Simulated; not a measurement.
# Band gap of TeWO (2H monolayer (Janus)) from density functionals to GW, part 2 of 2

Wanted: a ladder of band gaps for TeWO (2H monolayer (Janus)), cheapest first.

Density functionals, hybrids and G0W0, plane waves, PAW. Known limits of the many-body steps: not at the basis limit; coarse mesh for a sheet; no spin-orbit coupling.

So far. Step 5 (HSE06 on the 6×6×1 mesh): The gap stands +0.54 eV against PBE. Step 6 (PBE0 on the 6×6×1 mesh): The gap stands +1.23 eV against PBE.

In doubt: masses and optical values from hybrid runs of this build are listed as unsure (step 8), which bears on the screening that GW takes from such a start.

### Step 7. G0W0@PBE, 6×6×1 mesh, 499 empty bands, screening to 90 eV, PAW set soft_1 files

G0W0 replaces the xc potential by the self-energy, built once from these orbitals. Only a window of levels is corrected, while the sums run over the empty bands that the input names. This step takes PAW set soft_1 files.

This step: G0W0 on PBE, plane waves, PAW; PAW set soft_1.

input.yaml reads:

```yaml
crystal:
  lattice:
    - [3.1874273731, 0.0, 0.0]
    - [-1.5937136866, 2.7603930778, 0.0]
    - [0.0, 0.0, 29.3]
  atoms:
    - { symbol: W, position: [0.3333333333, 0.6666666667, 0.5153992336] }
    - { symbol: O, position: [0.6666666667, 0.3333333333, 0.5520064464] }
    - { symbol: Te, position: [0.6666666667, 0.3333333333, 0.4479935536] }
  periodic: [true, true, false]
kpoints:
  mp_grid: { grid: [6, 6, 1] }
hamiltonian:
  xc: pbe
  pseudopotentials: { kind: paw, paw: { folder: soft_1 } }
scf:
  occupations: { method: fixed }
  convergence: { dr2_threshold: 1.0e-10 }
gw:
  n_empty_bands: 499
  ecut_chi: 90.0
  qp_bands: [v2, c2]
  qp_kpoints: band_edges
  screening: { model: contour_deformation }
```

Launch:

```console
> dft run input.yaml --threads 8 --pin off --max-ram 17510MiB --backend cpu --events-out ev --progress --plain --runs-dir out
```

Numbers of over 12 decimals in the logs are rounded to 6 here.

What it wrote:

```text
[...]
Crystal: 3 atoms, lattice volume = 257.798 Å³
Basis set: ecut = 420 eV, 5113 PW (Γ)
Bands: 22, of which v1, the nominal top of the filled ones, is band 18 counted from 1 (17 counted from 0)
Symmetry: 6 space group operations
[...]
k-points: 7 of 36 (time reversal used)
[...]
1    20     -2.3194   -16.2613    -3.9298   -20.7611  0.7027    -1.7342    -1.7494  root
[...]
6    17     -7.4666   -20.9071     2.7851   -17.7933  0.7019    -7.7991    -7.7953  root
     6    18     -5.8638   -18.4172     0.8064   -17.3658  0.7130    -6.1108    -6.1088  root
     6    19     -3.8339   -15.1495    -3.9502   -19.5400  0.7012    -3.3851    -3.3935  root
     6    20     -3.0140   -14.7984    -3.7139   -19.0252  0.7096    -2.4914    -2.5012  root
[key lines of the parts left out:]
SCF converged after 15 iterations
Free energy (F): -17932.751478 eV
Fermi energy:    -4.596438 eV
```

It took 3.5 min on 8 threads of Arm Neoverse V1, shared host; peak memory 7.1 GiB; 26 min of CPU time.

This step gave:

| Item | Value |
| --- | --- |
| bands summed | 517 |
| plane waves in the screening matrix | 543 |
| G0W0 gap on the mesh | 1.240 eV |
| k of the valence top | 0, 0, 0 |
| k of the conduction bottom | 0, -0.5, 0 |
| starting gap on the mesh | 0.7164 eV |
| least direct G0W0 gap on the computed points | 2.435 eV |

The gap on the mesh goes from 0.72 eV to 1.24 eV, a correction of +0.52 eV. Between the two edge states, bare exchange in place of the xc potential would open the gap by 5.55 eV, and correlation takes back 5.03 eV.

### Step 8. G0W0@HSE06, 6×6×1 mesh, 232 empty bands, screening to 54 eV, PAW set soft_1 files

One-shot GW remembers its start. Another functional's orbitals and levels show by how much. Bands and cutoff are not those of the step before, so part of the change comes from them.

This step: G0W0 on HSE06, plane waves, PAW; PAW set soft_1.

input.yaml: that of step 7 with these lines changed.

```diff
@@ -13,3 +13,3 @@
 hamiltonian:
-  xc: pbe
+  xc: hse06
   pseudopotentials: { kind: paw, paw: { folder: soft_1 } }
@@ -17,6 +17,5 @@
   occupations: { method: fixed }
-  convergence: { dr2_threshold: 1.0e-10 }
 gw:
-  n_empty_bands: 499
-  ecut_chi: 90.0
+  n_empty_bands: 232
+  ecut_chi: 54.0
   qp_bands: [v2, c2]
```

What it wrote:

```text
[...]
Crystal: 3 atoms, lattice volume = 257.798 Å³
Basis set: ecut = 420 eV, 5113 PW (Γ)
Bands: 22, of which v1, the nominal top of the filled ones, is band 18 counted from 1 (17 counted from 0)
Symmetry: 6 space group operations
[...]
k-points: 7 of 36 (time reversal used)
[...]
1    19     -2.7496   -13.2624    -3.2975   -17.1340  0.7602    -2.1668    -2.1756  root
     1    20     -2.0946   -15.7829    -3.5200   -19.9553  0.7400    -1.4332    -1.4423  root
[...]
6    17     -8.3086   -20.4108     2.5940   -18.1249  0.7416    -8.0023    -8.0005  root
     6    18     -6.3894   -18.3865     0.9435   -17.6485  0.7502    -6.1848    -6.1840  root
     6    19     -3.7237   -14.9427    -3.5927   -19.0845  0.7425    -3.1667    -3.1746  root
     6    20     -2.8925   -14.2810    -3.3565   -18.2466  0.7512    -2.2724    -2.2834  root
[key lines of the parts left out:]
Free energy (F): -17937.559678 eV
Fermi energy:    -5.026565 eV
```

It took 2.3 min on 8 threads; peak memory 3.4 GiB; 17 min of CPU time.

This step gave:

- bands summed: 250
- plane waves in the screening matrix: 197
- G0W0 gap on the mesh: 1.456 eV
- k of the valence top: 0, 0, 0
- k of the conduction bottom: 0, -0.5, 0
- starting gap on the mesh: 1.263 eV
- least direct G0W0 gap on the computed points: 2.701 eV

Against the run with 6×6×1 mesh, 499 empty bands, screening to 90 eV, PAW set soft_1 files on PBE, the gap moves by +0.22 eV, while the start moved by +0.55 eV.

### Step 9. Gap and cost by level

Times are wall times on 8 threads of Arm Neoverse V1, shared host, good to a factor of about two. G0W0 rows are gaps on the mesh, lowered by the amount that the mesh misses the start's edges, a rough step that assumes the same correction there, and left as they are where G0W0 moved an edge. Each GW time includes its own self-consistent start, and the row with a band path holds that path's cost.

| level | mesh | empty bands, cutoff | gap (eV) | least direct gap (eV) | time |
| --- | --- | --- | --- | --- | --- |
| PBE | 9×9×1 | - | 0.70 | 1.60 | 3.3 s |
| PBE+SOC | 9×9×1 | - | 0.54 | 1.38 | 19 s |
| r2SCAN | 9×9×1 | - | 0.83 | 1.76 | 5.1 s |
| HSE06 | 6×6×1 | - | 1.24 | 2.27 | 41 s |
| PBE0 | 6×6×1 | - | 1.93 | 2.95 | 39 s |
| G0W0@PBE | 6×6×1 | 499, 90 eV | 1.22 | - | 3.5 min |
| G0W0@HSE06 | 6×6×1 | 232, 54 eV | 1.43 | - | 2.3 min |

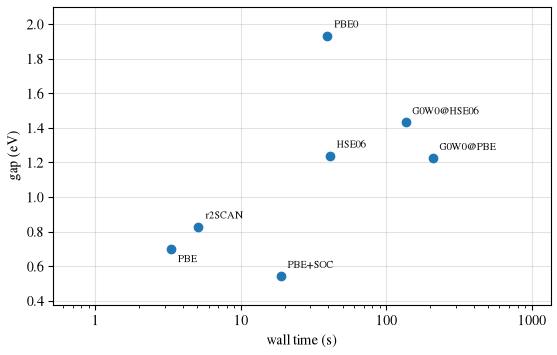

Gap against wall time for each level.

### Step 10. Results

| Quantity | Value |
| --- | --- |
| PBE | 0.70 eV |
| PBE+SOC | 0.54 eV |
| r2SCAN | 0.83 eV |
| HSE06 | 1.24 eV |
| PBE0 | 1.93 eV |
| G0W0@PBE | 1.22 eV (517 bands) |
| G0W0@HSE06 | 1.43 eV (250 bands) |
| how G0W0 is read | gap on the mesh, lowered by the amount that the mesh misses the start's edges, a rough step that assumes the same correction there |
| known limits | not at the basis limit; coarse mesh for a sheet; no spin-orbit coupling |

The lowest rung within 0.25 eV of G0W0@PBE is HSE06 (1.24 eV). Of the functionals, HSE06 lies nearest G0W0@PBE (+0.01 eV), at 0.20 times its time. The G0W0 values span 0.21 eV over their starting points, which themselves span 0.54 eV; the highest and lowest are at different counts of bands, so the spread is not like for like. PBE0 lies 0.69 eV above HSE06, from the long-range exchange that HSE06 screens away. Spin-orbit coupling changes the PBE gap by −0.16 eV; only rows marked SOC hold it. The G0W0 rows differ in bands and cutoff, so their differences hold a basis part of either sign. Bands and cutoff are finite, so the gap is not at the basis limit. The miss can reach some tenths of an eV and take either sign; the mesh is an error of its own. The mesh in the plane is coarse for a sheet; gap and any exciton binding can still move on denser ones.

[Paths, hosts, dates, memory and timing lines, banners, echoed tables and standing remarks are left out of the program output.]

[Logs are printed without paths, hosts, clocks, repeated set-up lines and the standing remarks that a program may print on its own settings, such as how far it seeks lower states.]

[Runs of the session that timed out or met a known fault of the program may be left out.]

[Cells called generated may have been cut or substituted from an entry of the Crystallography Open Database or the Materials Project.]

[Hosts, paths, dates, database ids (printed as entryN), source tags and the programs' standing remarks are cut or masked in the printed files.]
